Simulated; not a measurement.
# Geometry relaxation of La$_{3}$Hg$_{6}$O (part 1 of 3)

System: La$_{3}$Hg$_{6}$O (slab, 10 atoms in the cell).
Method: DFT PBE, scalar-relativistic, plane waves, PAW, no spin polarisation.

The input holds or restrains some coordinates. Forces given for the steps count only the free coordinates. It belongs to a series of runs on one base structure; here: O put at a hollow La-Hg-Hg site. Figures and captions count atoms from 1; the log counts them from 0 in places.

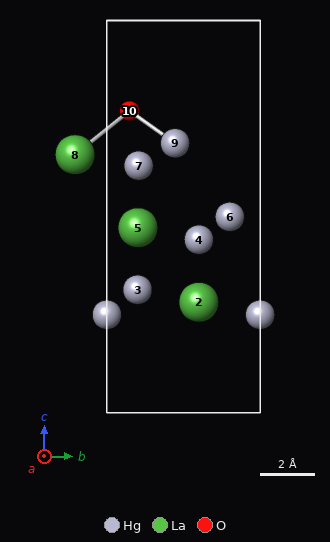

*The structure as given in the input (ball-and-stick view of the cell of the calculation, with the vacuum cut short, along the a axis; atoms are numbered from 1 in the order of the input). An atom can appear more than once, as a periodic image.*

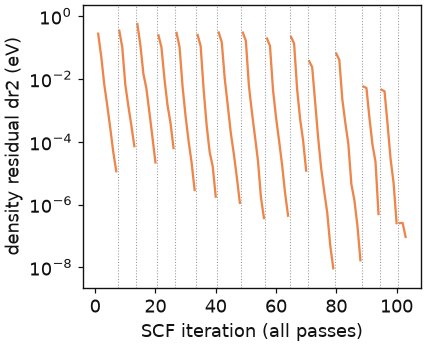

*Convergence of the self-consistent field: density residual dr2 against the SCF iteration. The dotted lines part the SCF passes of the relaxation: geometry steps, rejected trials and re-solves on a re-selected basis.*

The 15 passes take 3 to 9 iterations each, 103 in all.

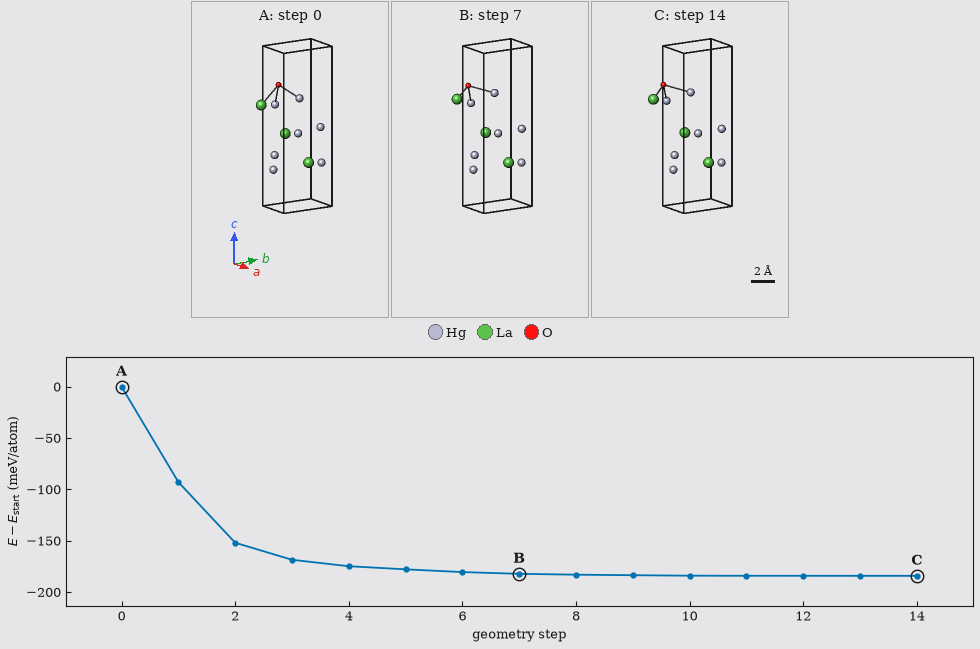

*Frames of the restrained relaxation (ball-and-stick view of the cell of the calculation, with the vacuum cut short, seen slightly off an axis) above the curves, on which the letters mark them (the first geometry is step 0 here and step 1 in the log).*

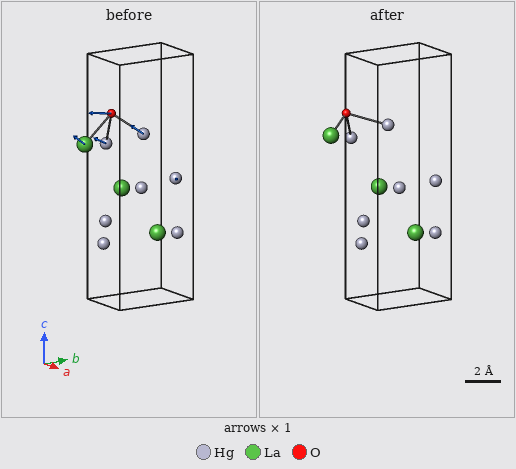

*Before (left) and after (right) the restrained relaxation, at one scale (ball-and-stick view of the cell of the calculation, with the vacuum cut short, seen slightly off an axis). The blue arrows give the displacements, at true length.*

The energy falls by 184 meV per atom in 14 geometry steps. The largest force component goes from 2.1 to 0.015 eV/Å. O10 moves most: 1.41 Å. By element the largest moves are O 1.41 Å, Hg 1.04 Å, La 1.00 Å. The cell stays as it was. Among the contacts that change: La8–O10 2.733 → 1.970 Å, Hg9–O10 2.239 → 2.555 Å, Hg7–O10 2.672 → 2.528 Å. Among the angles that change: Hg7–O10–La8 80.8° → 98.6°, La8–O10–Hg9 97.1° → 106.3°. (Atoms are counted from 1 in the order of the input.)

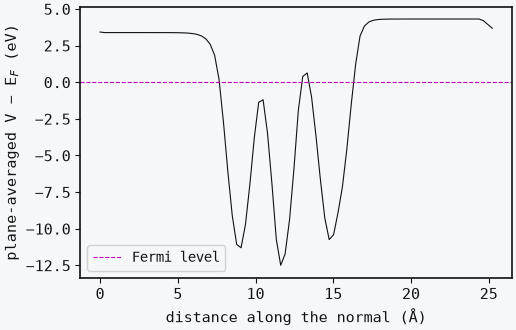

*Plane average of the electrostatic potential energy of an electron across the cell, from the Fermi level.*

The vacuum level lies 4.32 eV above the Fermi level on the upper side and 3.39 eV on the lower.

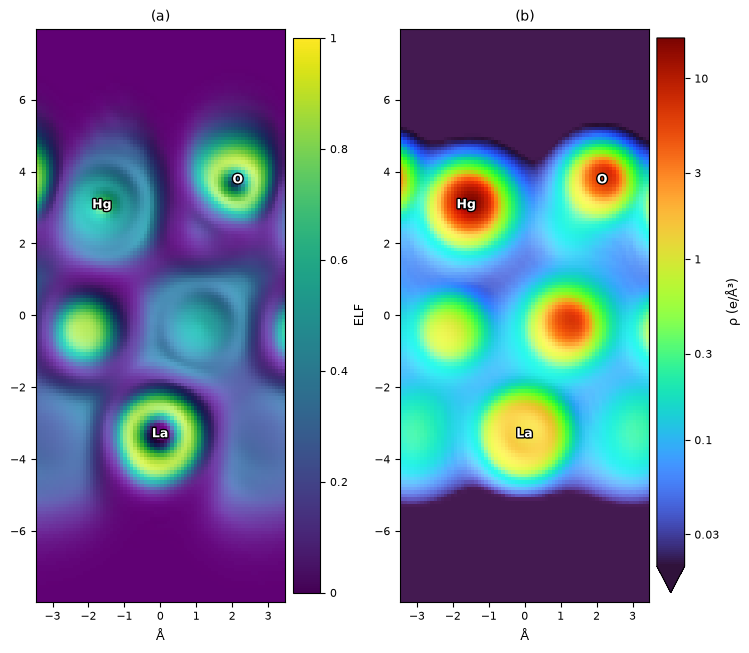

*(a) electron localisation function; (b) valence electron density on the (11̄0) plane of the calculation cell, a cut from vacuum to vacuum.*

Atoms in the plane: La, Hg and O. The density dies away to nearly zero in the vacuum. The strong features right at La and Hg lie inside the PAW spheres (semicore, d or f shells) and say nothing about bonding. The fields are those of the smooth PAW valence density.

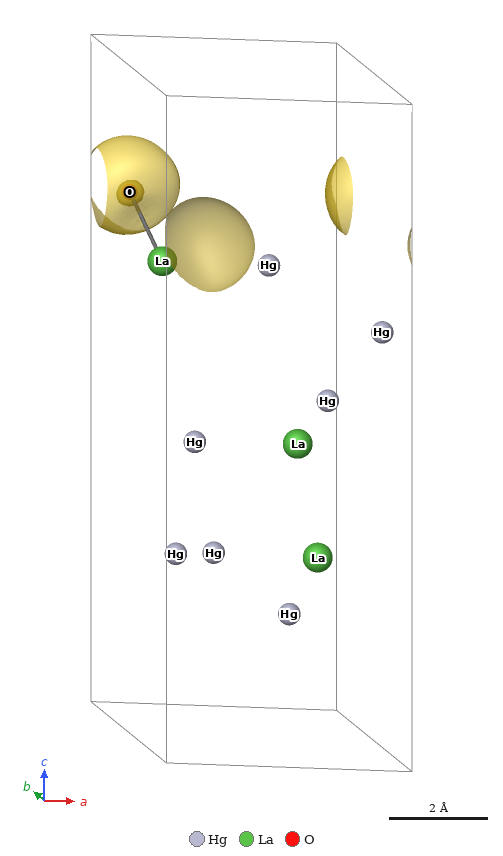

*Isosurface of the ELF at 0.6 (yellow), seen slightly off an axis. Core shells and regions of very low density are left out. Sticks mark near contacts.*

Profiles from the grid: La–O (1.97 Å): the ELF peaks at about 0.80 in the valence shell of O, 0.5 Å from its nucleus, and drops to about 0.50 between the two atoms.

These pictures come from the run below.

Input file
```yaml
crystal:
  lattice:
    - [5.0935483028, 0.0, 0.0]
    - [-2.5467741514, 5.6934532367, 0.0]
    - [0.0, 0.0, 25.5074110349]
  atoms:
    - { symbol: Hg, position: [0.5001147844, 0.0002295688, 0.3332364852] }
    - { symbol: La, position: [0.8001377413, 0.6002754826, 0.3514592313] }
    - { symbol: Hg, position: [0.1001606982, 0.2003213963, 0.3696819773] }
    - { symbol: Hg, position: [0.3002525256, 0.6005050513, 0.4425729616] }
    - { symbol: La, position: [0.6008313059, 0.2028600559, 0.4600786745] }
    - { symbol: Hg, position: [0.9008863948, 0.8025278181, 0.4758554472] }
    - { symbol: Hg, position: [0.1016312359, 0.2074564153, 0.5504051866] }
    - { symbol: La, position: [0.3952509087, 0.7925438413, 0.5664972706] }
    - { symbol: Hg, position: [0.7205878173, 0.4452468343, 0.5830870202] }
    - { symbol: O, position: [0.4058233207, 0.148415697, 0.6301321711] }
basis:
  ecutwfc: 420
kpoints:
  mp_grid: { grid: [6, 5, 1] }
hamiltonian:
  xc: pbe
scf:
  occupations: { method: gaussian, width: 0.1 }
output:
  forces: true
  eigenvalues: true
  write_density: true
  write_potential: true
  elf: true
  volumetric_format: npy
relax:
  adjacent_minimum: "off"
  f_tol: 0.03
  max_steps: 70
  constraints: [{ sites: [0, 1, 2, 3] }]
efield:
  axis: 3
  dipole_correction: true
  ramp_width: 0.04
```

Launched with:
```bash
dft run input.yaml --threads 4 --pin off --max-ram 10240MiB --backend cpu --events-out ev --progress --plain --runs-dir out
```

Output
```
Engine: dft, aarch64-unknown-linux-gnu
Pseudopotentials: kind: paw
Pseudopotential: Hg, paw, valence charge 20, recommended cutoff 420 eV (normal), Hg.paw
Pseudopotential: La, paw, valence charge 11, recommended cutoff 420 eV (normal), La.paw
Pseudopotential: O, paw, valence charge 6, recommended cutoff 420 eV (normal), O.paw
Functional definition: PBE
  parameter kappa = 0.804
  parameter beta = 0.06672455060314922
  exchange = pbe_x(kappa = kappa, mu = beta*pi^2/3)
  correlation = pbe_c(beta = beta)
Crystal: 10 atoms, lattice volume = 739.712 Å³
Basis set: ecut = 420 eV, 14499 PW (Γ), exchange–correlation on 72×90×360 points (8 copies of the dense FFT grid, shifted against one another)
Bands: 96, of which v1, the nominal top of the filled ones, is band 80 counted from 1 (79 counted from 0)
Symmetry: 1 space group operations
Space group: P1 (ITA 1), of the structure as read, at distance tolerance 9.0e-5 Å
k-points: 16 of 30 (time reversal used)
Non-local potential: Hg, projectors of the file, l = 0: 3, l = 1: 2, l = 2: 2, l = 3: 1
Non-local potential: La, projectors of the file, l = 0: 3, l = 1: 2, l = 2: 2, l = 3: 3
Non-local potential: O, projectors of the file, l = 0: 2, l = 1: 2, l = 2: 1
PAW form: soft (Blöchl's): semilocal exchange-correlation on the pseudo side does not see the compensation charge
PAW one-centre angular grid: Hg, 590 points (default); XC on 64 Gauss nodes
PAW one-centre angular grid: La, 590 points (default); XC on 64 Gauss nodes
PAW one-centre angular grid: O, 110 points (default); XC on 64 Gauss nodes
Initial density: superposition of atomic densities (neutral atoms: chi_scale 0, normalization atom), corrected by the library's trained network
Initial wavefunctions: pseudopotential atomic-orbital guess
Functional: x = pbe(κ = 0.804, μ = 0.2195149727645171), c = pbe(β = 0.06672455060314922)
SCF iter   1: F=—  HF=-102199.294550 eV  |F-HF|=—  |Δ(HF+E_count)|=         —  Δρ=3.52e-3  dr2=2.80e-1  ethr=1.77e-3  p=-0.346 e·Å  D=-8.47e-2 V/Å  ΔV_dip=2.16 eV  dr2_dipole=5.83e-2  V_vac-E_F(+/−)=5.56/3.40 eV  ⟨swp⟩=9.1  Hψ=7005  notcnv=0
efield: sawtooth ramp at fractional position 0.9617 (placed from the atoms, in the widest stretch of the axis that holds none; the zero of the levels goes with the place), width 0.0400; the density the first Hamiltonian is built on has a dipole p = -0.346 e·Å; the dipole correction subtracts the counter field D = -8.47e-2 V/Å, which shifts the + side's vacuum level by +2.16 eV against the − side's; the planar-averaged density in the ramp window peaks in size at 4.1e-6 e/Å³
preconditioner: auto → LDOS  [metal: Δε(μ)=0.038 eV  Ē_g=8.982 eV  σ=0.100 eV  W_gap=0.21  n_scr=110 (ndim 8)  ℏωp=14.0 eV  f_vac=0.614  D(μ)=10.22/eV (n_scr^D=58)  β→1.0]
SCF iter   2: F=—  HF=-102199.282790 eV  |F-HF|=—  |Δ(HF+E_count)|=   1.18e-2  Δρ=1.87e-3  dr2=5.41e-2  ethr=1.76e-4  p=-0.310 e·Å  D=-7.59e-2 V/Å  ΔV_dip=1.94 eV  dr2_dipole=1.15e-4  V_vac-E_F(+/−)=5.35/3.42 eV  ⟨swp⟩=2.1  Hψ=2568  notcnv=0  defer=112
SCF iter   3: F=—  HF=-102199.279646 eV  |F-HF|=—  |Δ(HF+E_count)|=   3.14e-3  Δρ=6.65e-4  dr2=7.06e-3  ethr=3.40e-5  p=-0.311 e·Å  D=-7.60e-2 V/Å  ΔV_dip=1.94 eV  dr2_dipole=4.80e-4  V_vac-E_F(+/−)=5.38/3.44 eV  ⟨swp⟩=2.1  Hψ=2185  notcnv=0  defer=112
SCF iter   4: F=—  HF=-102199.278724 eV  |F-HF|=—  |Δ(HF+E_count)|=   9.21e-4  Δρ=2.89e-4  dr2=1.46e-3  ethr=4.44e-6  p=-0.306 e·Å  D=-7.48e-2 V/Å  ΔV_dip=1.91 eV  dr2_dipole=6.09e-5  V_vac-E_F(+/−)=5.36/3.45 eV  ⟨swp⟩=2.2  Hψ=2312  notcnv=0  defer=57
SCF iter   5: F=—  HF=-102199.278646 eV  |F-HF|=—  |Δ(HF+E_count)|=   7.89e-5  Δρ=1.28e-4  dr2=2.79e-4  ethr=9.17e-7  p=-0.304 e·Å  D=-7.44e-2 V/Å  ΔV_dip=1.90 eV  dr2_dipole=1.47e-6  V_vac-E_F(+/−)=5.36/3.46 eV  ⟨swp⟩=2.1  Hψ=1968  notcnv=0  defer=57
SCF iter   6: F=—  HF=-102199.278645 eV  |F-HF|=—  |Δ(HF+E_count)|=   5.61e-7  Δρ=5.35e-5  dr2=4.82e-5  ethr=1.76e-7  p=-0.303 e·Å  D=-7.42e-2 V/Å  ΔV_dip=1.89 eV  dr2_dipole=7.10e-7  V_vac-E_F(+/−)=5.36/3.46 eV  ⟨swp⟩=2.1  Hψ=2262  notcnv=0  defer=57
SCF iter   7: F=-102199.278640 eV  HF=-102199.278646 eV  |F-HF|=6.45e-6  |Δ(HF+E_count)|=   1.43e-6  Δρ=2.55e-5  dr2=1.16e-5  ethr=1.42e-8  p=-0.303 e·Å  D=-7.42e-2 V/Å  ΔV_dip=1.89 eV  dr2_dipole=7.56e-9  V_vac-E_F(+/−)=5.36/3.46 eV  ⟨swp⟩=27.0  Hψ=18952  notcnv=0
SCF 1 converged in 7 iterations: F = -102199.278640 eV  dr2 = 1.16e-5
  greatest PAW one-centre occupation: 1.000 electrons in one spin orbital (limit 2), on the Hg atom at site 3 (counted from 0), in its partial waves of l = 0
relax step   1: F+E_penalty+E_count = -102199.27864005 eV  Δ(F+E_penalty+E_count) = +0.000e0 eV  max|allowed force component| = 2.124e0 eV/Å  Δτ_max = 0.0000 Å  (7 SCF iters, dr2 threshold 2.25e-5 eV, accepted)
Initial density: handed on by an earlier stage of this run
Initial wavefunctions: those handed on with the density
iter 1 solved again at ethr=2.19e-4 eV; its pass at ethr=3.10e-3 eV (dr2=3.48e-1 eV) is discarded
```

Time and hardware: the PBE relaxation behind this (10 atoms in its input) took 13 min on 4 threads of Arm Neoverse V1, with a peak memory of 2.2 GiB. The host was shared with other jobs. The program was a development build.
